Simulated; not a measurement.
**Wannier-function calculation, with input and output: ZrS2**

System: ZrS2 (slab, 3 atoms in the cell).
Method: DFT, PBE, plane waves, PAW, no spin polarisation.

The geometry comes from this level: r2SCAN. Figures and captions count atoms from 1; the log counts them from 0 in places.

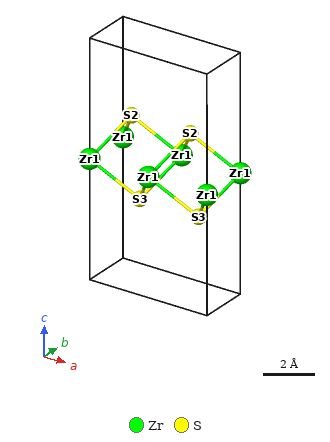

The structure as given in the input (ball-and-stick view of the 2 × 1 repeat of the cell, with the vacuum cut short, seen slightly off an axis; atoms are numbered from 1 in the order of the input). Near neighbours in the crystal (not all of them lie inside the picture): Zr has 6 S at 2.57 Å; S has 3 Zr at 2.57 Å.

## Input
```yaml
crystal:
  lattice:
    - [3.692733967, 0.0, 0.0]
    - [-1.8463669835, 3.1980014248, 0.0]
    - [0.0, 0.0, 30.4369424968]
  atoms:
    - { symbol: Zr, position: [0.0, 0.0, 0.295693301] }
    - { symbol: S, position: [0.3333333333, 0.6666666667, 0.3428434637] }
    - { symbol: S, position: [0.6666666667, 0.3333333333, 0.2485431383] }
  periodic: [true, true, false]
kpoints:
  mp_grid: { grid: [6, 6, 1] }
  band_path:
    path:
      - [0, 0, 0]
      - [0.5, 0, 0]
      - [0.3333333333333, 0.3333333333333, 0]
      - [0, 0, 0]
    npoints: 10
hamiltonian:
  xc: pbe
scf:
  occupations: { method: fixed }
  n_extra_bands: 11
output:
  forces: false
  stress: false
  eigenvalues: true
  wannier:
    kmesh: [7, 7, 1]
    projections: [{ species: Zr, l: d, shell: 4 }, { species: S, l: p, shell: 3 }]
    minimise: true
    write_hr: true
    conv_tol: 1.0e-08
    max_iter: 1000
    disentanglement: { window: [-16.48, 3.77], frozen_window: [-12.48, -4.23] }
  write_density: true
  write_potential: true
  elf: true
  volumetric_format: npy
```

## File wannier.win
```
! dft wannier90 interface
! projections by site (counted from 0) and shell: 0 4D, 1 3P, 2 3P
! states of the run's bands (counted from 1): 1-28
num_bands = 28
num_wann  = 11
num_iter  = 2000
conv_tol = 1e-8
conv_window = 5
dis_win_min = -16.48
dis_win_max = 3.77
dis_froz_min = -12.48
dis_froz_max = -4.23
dis_num_iter = 10000
guiding_centres = true
write_hr = true

begin unit_cell_cart
Ang
        3.692733966977087                      0.0                      0.0
      -1.8463669834885434        3.198001424819844                      0.0
                      0.0                      0.0            30.4369424968
end unit_cell_cart

begin atoms_frac
Zr                       0.0                      0.0              0.295693301
S         0.3333333333333333       0.6666666666666666             0.3428434637
S         0.6666666666666666       0.3333333333333333             0.2485431383
end atoms_frac

mp_grid = 7 7 1
```

Machine: 4 threads of Arm Neoverse V1, 24 GiB of memory available, shared host.

Command:
```bash
dft run input.yaml --threads 4 --pin off --max-ram 5529MiB --backend cpu --events-out ev --progress --plain --runs-dir out
```

## What the program printed
```
scf.n_extra_bands = 11 over 12 filled bands (N_el = 24.0): the run solves 23 bands
Engine: dft, aarch64-unknown-linux-gnu
Pseudopotentials: kind: paw
Pseudopotential: Zr, paw, valence charge 12, recommended cutoff 420 eV (normal), Zr.paw
Pseudopotential: S, paw, valence charge 6, recommended cutoff 420 eV (normal), S.paw
Functional definition: PBE
  parameter kappa = 0.804
  parameter beta = 0.06672455060314922
  exchange = pbe_x(kappa = kappa, mu = beta*pi^2/3)
  correlation = pbe_c(beta = beta)
Crystal: 3 atoms, lattice volume = 359.441 Å³
Basis set: ecut = 420 eV, 7061 PW (Γ)
Bands: 23, of which v1, the nominal top of the filled ones, is band 12 counted from 1 (11 counted from 0)
Symmetry: 12 space group operations
Space group: P-3m1 (ITA 164), of the structure as read, at distance tolerance 7.1e-5 Å
k-points: 7 of 36
Non-local potential: Zr, projectors of the file, l = 0: 3, l = 1: 2, l = 2: 2, l = 3: 2
Non-local potential: S, projectors of the file, l = 0: 2, l = 1: 2, l = 2: 2
PAW form: soft (Blöchl's): semilocal exchange-correlation on the pseudo side does not see the compensation charge
PAW one-centre angular grid: Zr, 590 points (default); XC on 64 Gauss nodes
PAW one-centre angular grid: S, 110 points (default); XC on 64 Gauss nodes
Initial density: superposition of atomic densities (neutral atoms: chi_scale 0, normalization atom), corrected by the library's trained network
Initial wavefunctions: pseudopotential atomic-orbital guess
Functional: x = pbe(κ = 0.804, μ = 0.2195149727645171), c = pbe(β = 0.06672455060314922)
SCF iter   1: F=—  HF=-5992.635012 eV  |F-HF|=—  |Δ(HF+E_count)|=         —  Δρ=6.34e-4  dr2=1.96e-3  ethr=1.77e-3  ⟨swp⟩=7.0  Hψ=866  notcnv=0  defer=62
preconditioner: auto → none  [insulator: Δε(μ)=1.234 eV  Ē_g=10.599 eV  n_scr=16 (ndim 8)  ℏωp=7.8 eV  f_vac=0.778  ε∞_Penn≈1.5]
SCF iter   2: F=—  HF=-5992.634746 eV  |F-HF|=—  |Δ(HF+E_count)|=   2.65e-4  Δρ=3.26e-4  dr2=5.62e-4  ethr=8.18e-6  ⟨swp⟩=4.1  Hψ=398  notcnv=0  defer=62
SCF iter   3: F=—  HF=-5992.635217 eV  |F-HF|=—  |Δ(HF+E_count)|=   4.71e-4  Δρ=2.23e-4  dr2=5.02e-4  ethr=2.34e-6  ⟨swp⟩=3.0  Hψ=218  notcnv=0  defer=62
SCF iter   4: F=—  HF=-5992.635351 eV  |F-HF|=—  |Δ(HF+E_count)|=   1.34e-4  Δρ=9.08e-5  dr2=3.93e-5  ethr=2.09e-6  ⟨swp⟩=2.7  Hψ=197  notcnv=0  defer=62
SCF iter   5: F=—  HF=-5992.635621 eV  |F-HF|=—  |Δ(HF+E_count)|=   2.70e-4  Δρ=2.14e-5  dr2=1.37e-6  ethr=1.64e-7  ⟨swp⟩=2.9  Hψ=217  notcnv=0  defer=62
SCF iter   6: F=-5992.635640 eV  HF=-5992.635640 eV  |F-HF|=3.76e-8  |Δ(HF+E_count)|=   1.90e-5  Δρ=3.48e-6  dr2=3.35e-8  ethr=4.17e-10  ⟨swp⟩=21.4  Hψ=1806  notcnv=0
SCF 1 converged in 6 iterations: F = -5992.635640 eV  dr2 = 3.35e-8
  greatest PAW one-centre occupation: 0.995 electrons in one spin orbital (limit 2), on the Zr atom at site 0 (counted from 0), in its partial waves of l = 0
NSCF: frozen V_eff on 31 k-points
NSCF: frozen V_eff on 11 k-points
the Wannier pass solved 11 of the 49 points of its mesh, and has the states at the others by symmetry: states obtained by the crystal's operations at points that were solved too leave a residual of 9.93e-14 eV (read by the count's bands and the next), within 6.67e-6 eV
NSCF: frozen V_eff on 11 k-points
the Wannier pass solved 11 of the 49 points of its mesh, and has the states at the others by symmetry: states obtained by the crystal's operations at points that were solved too leave a residual of 2.97e-13 eV (read by the count's bands and the next), within 6.67e-6 eV
WARN: The output density's exchange-correlation potential varies sharply where the density is thin. Do not read a vacuum level from v_tot or v_xc, or from such a field of the output density. On a cell that repeats whose density bears no net charge and no dipole along the vacuum's axis use v_es (v_loc + v_h of the components); under efield.dipole_correction with no amplitude use v_es + v_field, which holds any external_charges[].barrier, or the levels of the report's work_function block, which leave it out; under a non-zero efield.amplitude the vacuum is tilted and has no level; on a cell that repeats and bears such a dipole with no correction it is tilted too, and efield.dipole_correction with no amplitude gives each side of its ramp a level where efield: is served; in a cell that repeats whose density bears a net charge (total_charge, or a fill off its count) it is curved and has none; of a slab under crystal.periodic whose density bears no net charge use v_es, which has a level on each side, short of where the two are joined; of another it falls or rises all the way out and has none; of a slab beside external_charges read slab_vacuum_level instead, which it has where they leave it neutral. The grid or the basis barely resolves most such structure, and the values can differ between equally converged runs; as a rule a tighter scf.convergence.dr2_threshold does not remove it. Where the density itself ripples (under the LDA too) a higher basis.ecutwfc lessens it. The files hold the spikes' plane waves up to the density's cutoff. Files: v_tot_of_output_density and the like, and their columns of v_z.tsv (output.write_potential); v_xc_of_output_density and the like, and their columns of v_comp_z.tsv (output.write_potential_components). Measured: with its Gaussian average of σ = 0.25 Å subtracted twice, the exchange-correlation potential is over 0.1 eV at 1490 of the grid points where the equally averaged density (valence and model cores) is under 1e-3 e/Å³, and 0.745 eV at the most among them, at an averaged density of 9.4e-4 e/Å³. The input density's (outcome.potential() and, of a run that writes arrays, v_tot and v_xc) is over 0.1 eV, so measured, at 1474 points of its own thin density, 0.745 eV at the most. See output.write_potential in the manual, Limitations
SCF converged after 6 iterations
Free energy (F): -5992.635640 eV
Harris-Foulkes:  -5992.635640 eV  (|F-HF|=3.76e-8)
Internal energy: -5992.635640 eV  (E = F + TS)
E sigma→0 (E₀):  -5992.635640 eV
Fermi energy:    -6.481317 eV
--- Per-component energies (eV) ---
  E_band       = -485.816706
  E_kinetic    = 545.912504
  E_local      = -28713.868691  (includes V_loc(G=0)·N_el)
  E_nonlocal   = 134.465857
  E_hartree    = 14001.641260
  E_xc         = -356.528241
  E_vxc        = -366.467984  (∫ρ·V_xc dr)
  E_paw        = -4153.778988  (= ΣΔE_a)
  E_vpaw       = -89.137590  (= ΣTr[D̂ρ^β])
  E_aug_tail   = 0.000027  (compensation charges beyond the density's cutoff)
  E_ewald      = 12549.520632
  E_smearing   = -0.000000  (= −TS)
  E_closure    = 0.000000  (closes the sum)
  Σ components = -5992.635640   (vs F -5992.635640, Δ=0.00e0)
--- Band table (eV; the first three rows and the last of 7) ---
  k-point 0: bands = ["-55.3572", "-33.4147", "-33.2664", "-33.2664", "-18.8194", "-17.6503", "-10.1041", "-9.1173", "-9.1173", "-7.2316", "-6.4813", "-6.4813", "-4.7908", "-4.7908", "-3.7939", "-1.1940 (-1.1940°)", "-1.1940 (-1.1940°)", "-0.9141 (-0.9142°)", "-0.4142 (-0.4166°)", "-0.2024 (-0.2062°)", "0.2616", "0.5296", "1.0452"]
  k-point 1: bands = ["-55.3529", "-33.4014", "-33.3288", "-33.2798", "-18.5570", "-17.6953", "-9.7926", "-9.4763", "-8.9650", "-7.8334", "-7.0403", "-6.8320", "-4.7500", "-4.0704", "-3.4616", "-1.9636", "-1.3247 (-1.3247°)", "-0.2296 (-0.2303°)", "0.0947 (0.0887°)", "0.7471", "0.9237", "1.1128", "1.6230"]
  k-point 2: bands = ["-55.3442", "-33.4518", "-33.3736", "-33.3065", "-18.0638", "-17.7000", "-10.0337", "-9.3862", "-8.8141", "-8.7564", "-7.4364", "-7.1733", "-5.0744", "-3.3524", "-3.0229", "-1.3149", "-1.1279", "0.3934 (0.3933°)", "1.1954 (1.1929°)", "1.3933 (1.3892°)", "1.7216", "2.0930", "2.2427"]
  k-point 6: bands = ["-55.3377", "-33.4346", "-33.4346", "-33.3542", "-17.6768", "-17.6768", "-9.6379", "-9.6379", "-9.5129", "-8.2076", "-8.2076", "-7.9627", "-4.1234", "-3.2890", "-3.2890", "-1.1673", "-1.1673", "2.1895", "2.5650", "2.5652", "2.5652", "3.8031", "3.8031"]
  ° read free of the cell's end (the report's vacuum.weakly_bound_levels)
Wannier search: line search 1 of at most 1000: gauge-dependent spread (as the search counts it) 0.8257393 Å², largest recent change 3.2e-1 Å² and fall left 9.4e-5 Å² against conv_tol 1.0e-8 Å², 0 stops escaped
WARN: [file] 56 periodic images of 56 elements of H(R) lie 4.88e-4 to 1.95e-3 Å beyond their element's nearest image, near the 9.77e-4 Å window within which an element is shared among its images; whether they share it moves the interpolated H(k) by 1.8e-3 eV (Frobenius norm, root mean square over the Brillouin zone); at the model's own mesh points H(k) does not change
```

## File wannier.spreads.toml
```
omega_i_ang2 = 19.21236005674168
omega_d_ang2 = 0.0023214639364863687
omega_od_ang2 = 0.8122571290941142
omega_total_ang2 = 20.02693864977228
least_projectability = 0.46357913714693255
b_vectors_match_mmn = true
n_iter = 69
converged = true
rejected_fitted_steps = 1
dis_converged = true
dis_n_iter = 143
dis_n_moved = 0
dis_level_miss = 0.0008766120475996342

[[wannier]]
r = [0.001164166652776101, 2.1337927918283555, 10.479385647193313]
spread = 1.6924942143886312

[[wannier]]
r = [1.845111465676805, 1.064269304464546, 7.5206144508487505]
spread = 1.692494468890743

[[wannier]]
r = [0.0015444277651705748, 2.12363446500634, 10.386456321340162]
spread = 1.7067261853123767

[[wannier]]
r = [1.8494178092477205, 1.0595866848581263, 7.613598799778016]
spread = 1.7067269890368806

[[wannier]]
r = [1.8446842077132792, 1.0742776860568373, 7.613546203257963]
spread = 1.7067272395717694

[[wannier]]
r = [-0.0028150038791442513, 2.138439429445013, 10.386398584586887]
spread = 1.7067282031418358

[[wannier]]
r = [-0.00000010370681563014104, 0.0000003278223333622156, 9.000000083241428]
spread = 1.8418946726746697

[[wannier]]
r = [0.00000020472959840897078, -0.0000001351899828033189, 8.999999775175121]
spread = 1.846275398616612

[[wannier]]
r = [-0.0000003996918923231956, -0.00000013798588893339968, 9.000000136655599]
spread = 1.8462982145988178

[[wannier]]
r = [0.0000002142669103586988, -0.000000020615518471811423, 8.999999967079686]
spread = 2.140230652976129

[[wannier]]
r = [-0.000000050505957548817825, -0.00000010510056771696498, 9.000000024255458]
spread = 2.1403424105639886

[[curvature_check]]
after_line_search = 17
omega_tilde_before_ang2 = 0.8193511623865951
krylov_steps = 47
lowest_ritz_value_ang2 = -0.018325470090163474
residual_ang2 = 3.1515581212372907e-18
settled = true
first_negative_step = 4
curvature_along_ang2 = -0.018325435923376796
angle_rad = 0.7567323543557783
omega_tilde_after_ang2 = 0.8149638502243646
outcome = "escaped"

[[curvature_check]]
after_line_search = 47
omega_tilde_before_ang2 = 0.8145790468526631
krylov_steps = 44
lowest_ritz_value_ang2 = -1.1064386792773958e-5
residual_ang2 = 5.6429650056152305e-14
settled = true
first_negative_step = 15
curvature_along_ang2 = -5.390677620332565e-6
angle_rad = 0.07098625802469724
omega_tilde_after_ang2 = 0.8145789174608236
outcome = "escaped"

[[curvature_check]]
after_line_search = 53
omega_tilde_before_ang2 = 0.8145788765076869
krylov_steps = 45
lowest_ritz_value_ang2 = -8.65186038678128e-6
residual_ang2 = 1.900060136043067e-14
settled = true
first_negative_step = 16
curvature_along_ang2 = -2.785097885993061e-6
angle_rad = 0.06898408065728219
omega_tilde_after_ang2 = 0.8145786987081187
outcome = "escaped"

[[curvature_check]]
after_line_search = 59
omega_tilde_before_ang2 = 0.8145786492994068
krylov_steps = 45
lowest_ritz_value_ang2 = -3.880366402120447e-6
residual_ang2 = 2.6950141372484157e-14
settled = true
first_negative_step = 30
curvature_along_ang2 = -3.88036640212045e-6
angle_rad = 0.040064980248933436
omega_tilde_after_ang2 = 0.8145786341146901
outcome = "escaped"

[[curvature_check]]
after_line_search = 64
omega_tilde_before_ang2 = 0.8145786280055614
krylov_steps = 43
lowest_ritz_value_ang2 = -3.960620153835837e-6
residual_ang2 = 5.240426609138035e-14
settled = true
first_negative_step = 27
curvature_along_ang2 = -3.960620153835838e-6
angle_rad = 0.04524515126648397
omega_tilde_after_ang2 = 0.8145786002792899
outcome = "escaped"

[[curvature_check]]
after_line_search = 69
omega_tilde_before_ang2 = 0.8145785930306005
krylov_steps = 46
lowest_ritz_value_ang2 = -2.344713769366484e-6
residual_ang2 = 9.97480756032608e-15
settled = true
first_negative_step = 31
curvature_along_ang2 = -2.3447137693664845e-6
angle_rad = 0.04947039376670691
omega_tilde_lowest_ang2 = 0.8145785868231004
outcome = "no-descent"
```

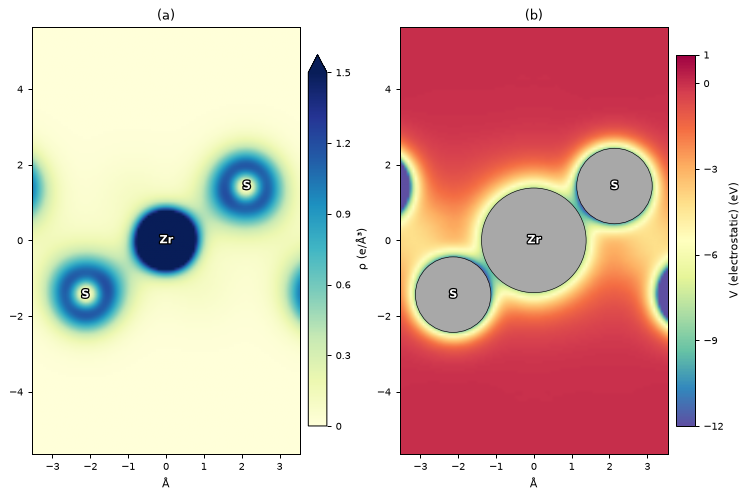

(a) valence pseudo-density; (b) electrostatic potential energy of an electron on the (110) plane of the calculation cell, a cut from vacuum to vacuum. Grey discs, where drawn, cover atomic cores. The plane passes through Zr and S nuclei. Zr–S (2.57 Å): ρ is about 0.43 e/Å³ halfway. The density dies away to nearly zero in the vacuum. The fields are those of the smooth PAW valence density.

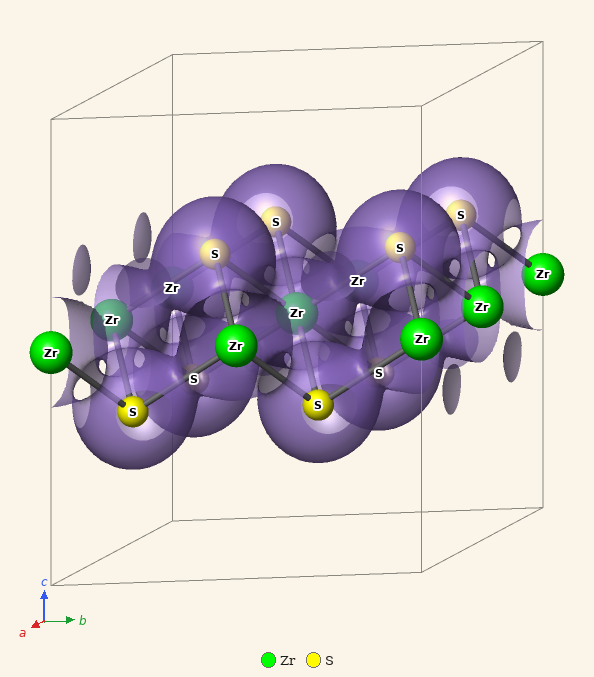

Isosurface of the valence charge density (pseudo) at 0.3 e/Å³ (purple), seen slightly off an axis. Sticks mark near contacts. At this value the density is joined into sheets; it holds about 80 % of the electrons treated as valence (semicore included). On the grid the lowest density along these lines, outside the cores, is 0.43 e/Å³ (Zr–S, 2.57 Å).

## Results in brief

| quantity | value |
| --- | --- |
| outcome | converged |
| electrons treated | 24 |
| free energy | −5992.6356 eV |
| total spread of the Wannier functions | 20.027 Å² |
| Fermi energy | −6.481 eV |
| gap on the k-point mesh | 1.25 eV |
| wall time | 11 s (CPU time 41 s) |
| peak memory | 0.6 GiB |

Settings chosen away from the usual ones: mesh. The program warns: the exchange-correlation potential is rough where the density is thin.
